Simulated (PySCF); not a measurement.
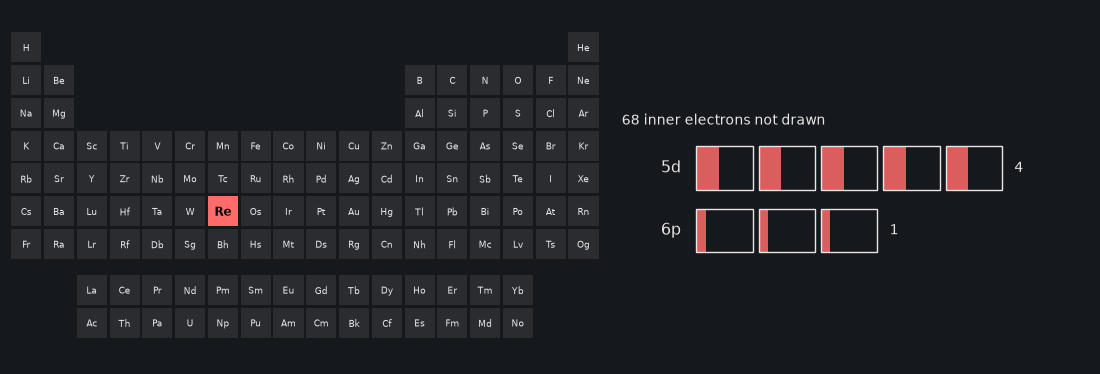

Fig. 1: Left, the place of rhenium in the periodic table; right, the outer shells of the nominal configuration: a box for each of the 2l + 1 orbitals, shaded by the share of the shell that is filled, with the electron count at the right.

# Atomic calculation, with input and output: Re²⁺

System: Re²⁺, configuration 1s2 2s2 2p6 3s2 3p6 3d10 4s2 4p6 4d10 4f14 5s2 5p6 5d4 6p1, multiplicity 6.
Method: unrestricted wB97X-V, aug-cc-pVTZ-PP with ECP60, scalar-relativistic core potential (PySCF).

Input file:
```python
from pyscf import gto, scf, dft, mp, cc
mol = gto.M(atom="Re 0 0 0", charge=2, spin=5, symmetry="D2h",
            basis="aug-cc-pVTZ-PP",
            ecp="aug-cc-pVTZ-PP")
mf = dft.UKS(mol, xc="WB97X_V")
mf.irrep_nelec = {'Ag': (2, 1), 'B1g': (1, 0), 'B2g': (1, 0), 'B3g': (1, 0), 'B1u': (2, 1), 'B2u': (1, 1), 'B3u': (1, 1)}
mf.kernel()
```

The script is an equivalent of what the driver set up; the driver started from orbitals of its own, so the log can be shorter than this script's would be, and it computed the properties (radii, ⟨L²⟩, response) afterwards. It held the occupations shell by shell, which the script's counts by irreducible representation don't always enforce.

The program's output (extracts):
```
damping factor = 0
level_shift factor = 0
DIIS = <class 'pyscf.scf.diis.CDIIS'>
diis_start_cycle = 1
diis_space = 10
diis_damp = 0
SCF conv_tol = 1e-09
SCF conv_tol_grad = None
number electrons alpha = 9  beta = 4
XC functionals = WB97X_V
    N. Mardirossian and M. Head-Gordon.,  Phys. Chem. Chem. Phys. 16, 9904-9924 (2014)
NLC functional = WB97X_V
cycle= 1 E= -77.1872195064763  delta_E= -0.0038  |g|= 0.0159  |ddm|= 0.137
cycle= 2 E= -77.1873894625825  delta_E= -0.00017  |g|= 0.00429  |ddm|= 0.0637
cycle= 3 E= -77.1874050599653  delta_E= -1.56e-05  |g|= 0.00121  |ddm|= 0.0239
cycle= 4 E= -77.1874071490575  delta_E= -2.09e-06  |g|= 0.000213  |ddm|= 0.0112
cycle= 5 E= -77.187407245081  delta_E= -9.6e-08  |g|= 1.7e-05  |ddm|= 0.00285
cycle= 6 E= -77.1874072455566  delta_E= -4.76e-10  |g|= 3.18e-06  |ddm|= 8.74e-05
converged SCF energy = -77.1874072455566  <S^2> = 8.7507262  2S+1 = 6.0002421
```

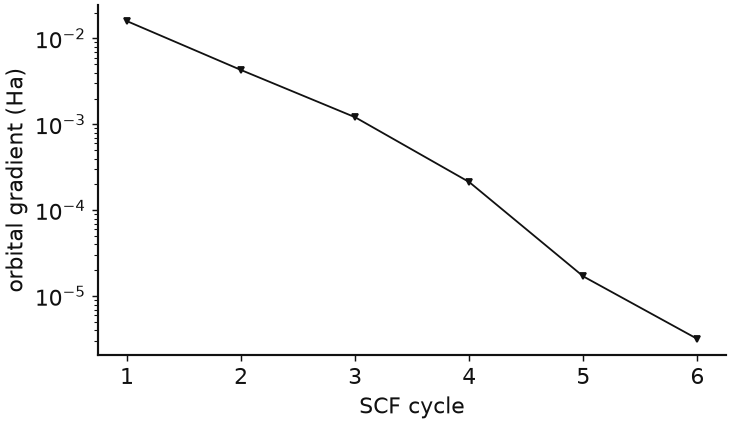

Fig. 2: Convergence: orbital gradient against the SCF cycle. The residual falls at every step. It goes from 0.016 to 3.2×10⁻⁶ in 6 steps.

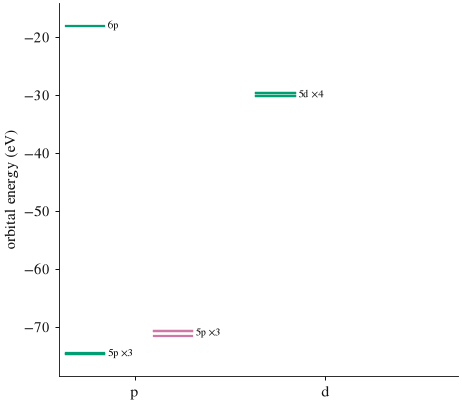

Fig. 3: Orbital energies of the mean field, from the top down to −74.7 eV, by angular momentum, α spin at the left of each column and β at the right; ×n counts the orbitals under one label. Empty levels that the record names by l alone aren't drawn. The highest filled orbital is 6p α at −18.1 eV, the lowest empty one d α at −21.1 eV.

Summary:

```
                                                quantity                      value
                                                 outcome                  converged
total energy (valence electrons, under a core potential)         −77.187407 hartree
                                                    ⟨S²⟩                      8.751
                                                    ⟨L²⟩                       8.01
                                          SCF iterations                          6
                                                hardware  1 CPU thread, shared host
                                                CPU time     63 s (integrals apart)
```

Remarks:

The driver held the occupations shell by shell, and empty d and s levels lie below the filled 6p. This is not the ground configuration of the species. ⟨L²⟩ departs from that of the intended term, so the determinant mixes terms. Caveats: unstable response matrix: no polarizability.
